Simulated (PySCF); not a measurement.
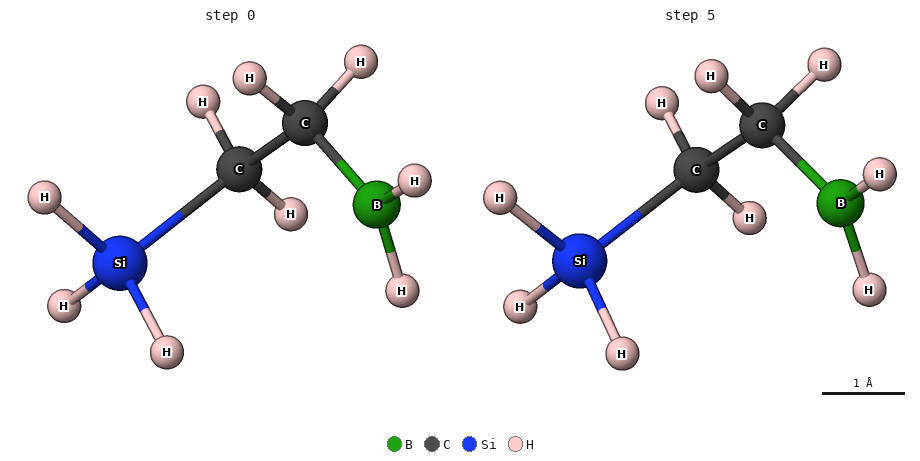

The structure of C2H9BSi before (left) and after (right) a relaxation, at one scale.

The picture is a ball-and-stick view, seen at a tilt.

The start comes from GFN2-xTB. Its atoms were then displaced at random by about 0.01 Å.

Level of theory: PySCF 2.14.0, density-fitted response routines, PBE0-D3(BJ)/def2-SVP geometry optimisation, gas phase. 

**Summarise the run.**

Over 5 geometry steps the energy falls by 0.166 eV. An H atom moves most after the best rigid fit: 0.100 Å. By element the largest moves are H 0.100 Å, B 0.054 Å, C 0.047 Å, Si 0.033 Å. Near-neighbour distances that change, for instance: H–Si 1.437 → 1.495 Å, C–Si 1.936 → 1.887 Å, C–H 1.065 → 1.103 Å, C–H 1.090 → 1.118 Å. Bond angles that change, for instance: B–C–H 105.7° → 98.3°, C–C–H 108.6° → 112.3°, B–C–C 116.3° → 119.3°. Cost: 21 s on 1 thread of Arm Neoverse V1, with other jobs on the host.
